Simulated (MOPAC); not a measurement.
# PM6 run of C2H3ISi (SMILES IC1=C[SiH2]1)

What is the vertical ionisation energy of C2H3ISi at PM6? 

The calculation is run with MOPAC 23.2.5.

10 further runs of the same task are left out: 10 set aside as unsound or not needed.

### Step 1. Starting point

C2H3ISi: 7 atoms, total charge 0, spin state singlet. SMILES: `IC1=C[SiH2]1`. The shape was relaxed beforehand at PM6.

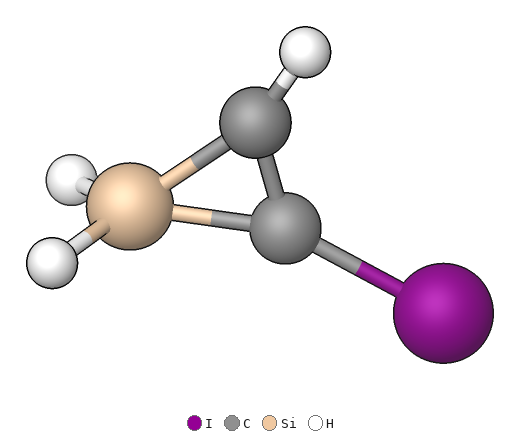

The structure, seen from a chosen angle (iodine purple, carbon grey, silicon light orange, hydrogen white).

### Step 2. Vibrational wavenumbers at PM6

File calc.mop:

```
PM6 THERMO FORCE AUX(PRECISION=6) THREADS=1
PM6 frequencies

I     -1.707841 1    -2.345486 1     0.375434 1
C     -0.478667 1    -0.693417 1     0.111553 1
C      0.822460 1    -0.448662 1     0.398672 1
Si    -0.003860 1     0.978428 1    -0.379512 1
H      1.592930 1    -1.042663 1     0.846899 1
H     -0.409604 1     2.141406 1     0.406479 1
H      0.228423 1     1.317612 1    -1.781629 1
```

On the command line:

```console
$ mopac calc.mop
```

calc.out:

```text
MOPAC v23.2.5
PM6 CALCULATION RESULTS
[...]
           Empirical Formula: C2 H3 I Si  =     7 atoms
      MOLECULAR POINT GROUP   :   Cs
[...]
 DIPOLE           X         Y         Z       TOTAL
 POINT-CHG.     3.436    -1.303    -0.000     3.674
 HYBRID        -0.968     0.663     0.000     1.173
 SUM            2.467    -0.640    -0.000     2.549
          GRADIENT NORM =   0.00832
[...]
          ZERO POINT ENERGY      22.464 KCAL/MOL
[...]
 FREQUENCY           198.30         C 3 -- Si4         +22.1% (271.8%)      0.0%
[...]
 FREQUENCY           245.53         C 2 -- Si4         +23.1% (115.1%)      0.0%
[...]
 FREQUENCY          1652.73         C 2 -- C 3         +45.9% ( 98.6%)    100.0%
[...]
 FREQUENCY          2126.76         Si4 -- H 7         +49.5% ( 70.5%)     96.9%
[...]
 FREQUENCY          2133.13         Si4 -- H 6         +49.7% ( 71.1%)     98.2%
[...]
 FREQUENCY          2776.57         C 3 -- H 5         +96.5% (100.0%)     99.8%
[...]
   TEMP. (K)   PARTITION FUNCTION   H.O.F.    ENTHALPY  HEAT CAPACITY ENTROPY
                                   KCAL/MOL   CAL/MOLE    CAL/K/MOL  CAL/K/MOL
 298.00  VIB.     0.4041D+01                  1447.1408    11.1352     7.6312
         ROT.     0.1922D+06                   888.2803     2.9808    27.1577
         INT.     0.7767D+06                  2335.4211    14.1160    34.7889
         TRA.     0.2374D+28                  1480.4672     4.9680    41.5014
         TOT.                       62.827    3815.8883    19.0840    76.2903
 200.00  VIB.     0.1910D+01                   548.4986     7.0858     4.0283
         ROT.     0.1057D+06                   596.1613     2.9808    25.9690
[...]
           FORCE CONSTANT IN CARTESIAN COORDINATES (Millidynes/A)
    ATOM   CHEMICAL       X               Y               Z
   NUMBER   SYMBOL  FORCE CONSTANT  FORCE CONSTANT  FORCE CONSTANT
      1       I        2.577821        0.128787        0.085059
      2       C        9.534403        5.623041        0.805247
      3       C        5.234927       11.941603        1.497339
      4      Si        5.409806        5.007938        4.231977
      5       H        0.529554        4.265149        0.382848
      6       H        0.616057        0.589671        1.882979
      7       H        0.616129        0.589958        1.882621
[...]
 * JOB ENDED NORMALLY *
[...]
```

Wall time 0.16 s (1 thread of Arm Neoverse V1, shared host).

### Step 3. The doublet cation: the energy at PM6

File run.mop:

```
PM6 UHF 1SCF DOUBLET DISP CHARGE=1 AUX(PRECISION=6) T=10M THREADS=1
PM6 energy

I     -1.707841 +1    -2.345486 +1     0.375434 +1
C     -0.478667 +1    -0.693417 +1     0.111553 +1
C      0.822460 +1    -0.448662 +1     0.398672 +1
Si    -0.003860 +1     0.978428 +1    -0.379512 +1
H      1.592930 +1    -1.042663 +1     0.846899 +1
H     -0.409604 +1     2.141406 +1     0.406479 +1
H      0.228423 +1     1.317612 +1    -1.781629 +1
```

On the command line:

```console
$ mopac run.mop
```

run.out:

```text
MOPAC v23.2.5
PM6 CALCULATION RESULTS
[...]
           Empirical Formula: C2 H3 I Si  =     7 atoms
      MOLECULAR POINT GROUP   :   Cs
[...]
     SCF FIELD WAS ACHIEVED
[...]
                              SUM =        266.68922 KCAL/MOL = FINAL HEAT OF FORMATION
          TOTAL ENERGY            =       -596.54211 EV
          ELECTRONIC ENERGY       =      -1578.50572 EV
          CORE-CORE REPULSION     =        981.96361 EV
          COSMO AREA              =        136.54 SQUARE ANGSTROMS
          COSMO VOLUME            =        130.08 CUBIC ANGSTROMS
          IONIZATION POTENTIAL    =         14.440411 EV
          ALPHA SOMO LUMO (EV)    =        -14.700 -5.929
          BETA  SOMO LUMO (EV)    =        -14.440 -8.262
          NO. OF ALPHA ELECTRONS  =         11
          NO. OF BETA  ELECTRONS  =         10
          MOLECULAR WEIGHT        =        182.0357         POINT GROUP:  Cs
[...]
                             CARTESIAN COORDINATES
   1    I       -1.707841000    -2.345486000     0.375434000
   2    C       -0.478667000    -0.693417000     0.111553000
   3    C        0.822460000    -0.448662000     0.398672000
   4   Si       -0.003860000     0.978428000    -0.379512000
   5    H        1.592930000    -1.042663000     0.846899000
   6    H       -0.409604000     2.141406000     0.406479000
   7    H        0.228423000     1.317612000    -1.781629000
           Empirical Formula: C2 H3 I Si  =     7 atoms
      MOLECULAR POINT GROUP   :   Cs
[...]
              NET ATOMIC CHARGES AND DIPOLE CONTRIBUTIONS
  ATOM NO.   TYPE          CHARGE      No. of ELECS.   s-Pop       p-Pop       d-Pop
    1          I           0.541789        6.4582     1.96777     4.48503     0.00541
    2          C          -0.200155        4.2002     1.23096     2.96919
    3          C          -0.296513        4.2965     1.17143     3.12509
    4         Si           0.727197        3.2728     1.13466     1.51606     0.62208
    5          H           0.204923        0.7951     0.79508
    6          H           0.011388        0.9886     0.98861
    7          H           0.011372        0.9886     0.98863
 DIPOLE           X         Y         Z       TOTAL
 POINT-CHG.     1.964     5.209    -1.389     5.737
 HYBRID        -0.083    -1.788     0.643     1.902
 SUM            1.881     3.421    -0.746     3.974
[...]
                    (S**2)  =    0.772703
[...]
 * JOB ENDED NORMALLY *
[...]
```

Run time: 0.1 s. Hardware: 1 thread of Arm Neoverse V1, shared host.

### Step 4. Summary of results

Level: PM6.

| quantity | value |
| --- | --- |
| run 2, PM6: heat of formation | 62.8 kcal/mol |
| run 2, PM6: lowest harmonic wavenumber | 198 cm⁻¹ |
| run 2, PM6: highest harmonic wavenumber | 2777 cm⁻¹ |
| run 2, PM6: zero-point energy | 94.0 kJ/mol |
| doublet cation: total energy | -21.92252 Eh |
| doublet cation: HOMO energy (over α and β) | -14.44 eV |
| doublet cation: LUMO energy (over α and β) | -8.26 eV |
| doublet cation: heat of formation | 266.7 kcal/mol |
| doublet cation: ⟨S²⟩ | 0.773 |
| vertical ionisation energy (to the doublet cation) | 8.840 eV |

**Reading.** Removing an electron at fixed nuclei costs 8.84 eV (204 kcal/mol). All 15 modes (run 2, PM6) are real, so the shape is a minimum at this level.
